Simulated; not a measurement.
# The band structure of CF

A single layer of CF with a hexagonal cell, 3.2 Å from its lowest to its highest nuclei, a = 2.578 Å in the plane. The bands below were computed with PBEsol (a plane-wave cutoff of 420 eV and 9 × 9 × 1 k-points). Dots are the computed points. Zero is the top of the valence band.

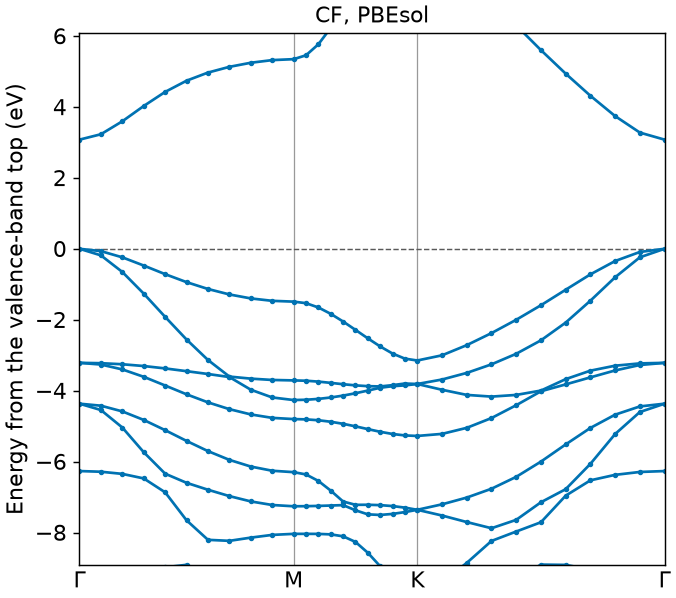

Both band edges lie at Γ on this path. The smallest gap on the path, 3.08 eV, is a vertical one to within 0.01 eV. PBEsol as a rule gives too small a gap, so the measured one is probably larger.

Measured cost: 1.1 s on 8 threads of Arm Neoverse V1, shared host (SCF and bands, PBEsol, CF, 4 atoms, k-mesh 9×9×1, cutoff 420 eV).
